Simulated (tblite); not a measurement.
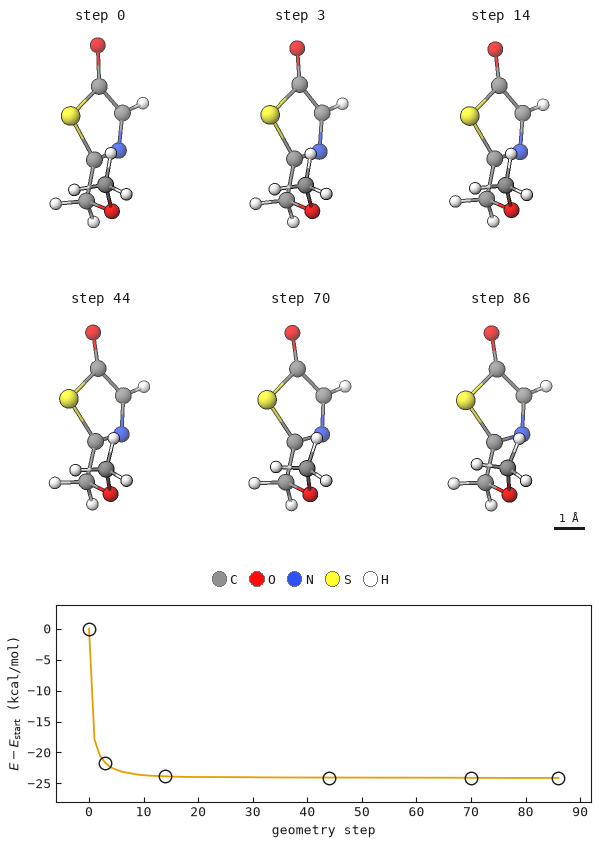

Frames of a relaxation of C$_{5}$H$_{6}$NO$_{2}$S (charge −1), marked on the history of the run. The picture is a ball-and-stick view, seen from a free direction.

Level of theory: GFN2-xTB geometry optimisation, gas phase in tblite. 

**Describe the path.**

The atom that moves furthest after the best rigid fit is an H atom (0.30 Å). Largest moves by element: H 0.30 Å, O 0.27 Å, S 0.22 Å, N 0.13 Å, C 0.09 Å. Among the contacts that change: C–O 1.398 → 1.226 Å, C–O 1.395 → 1.429 Å, C–N 1.316 → 1.344 Å, C–H 1.117 → 1.090 Å. Among the angles between lasting bonds that change: C–C–O 126.0° → 133.5°, C–N–C 120.1° → 113.5°, O–C–S 128.0° → 121.8°. Over 86 geometry steps the energy falls by 24.1 kcal/mol. Cost: 0.92 s on 1 thread of Arm Neoverse N1, with other jobs on the host. From step 0 to 3: an O atom moves most (0.11 Å), energy −21.7 kcal/mol. From step 3 to 14: an O atom moves most (0.11 Å), energy −2.15 kcal/mol. From step 14 to 44: an O atom moves most (0.12 Å), energy −0.20 kcal/mol. From step 44 to 70: an H atom moves most (0.12 Å), energy −0.04 kcal/mol. From step 70 to 86: an H atom moves most (0.10 Å), energy −0.02 kcal/mol.

```
step  E − E(0), kcal/mol
   0                0.00
   1              -17.91
   2              -20.54
   3              -21.70
   4              -22.41
   5              -22.77
   6              -23.11
   7              -23.26
   8              -23.43
   9              -23.58
  10              -23.68
  14              -23.85
  18              -23.95
  22              -23.97
  26              -23.98
  30              -24.00
  34              -24.03
  38              -24.04
  42              -24.05
  46              -24.05
  50              -24.06
  54              -24.06
  58              -24.06
  62              -24.07
  66              -24.07
  70              -24.09
  74              -24.10
  78              -24.11
  82              -24.11
  86              -24.11
```
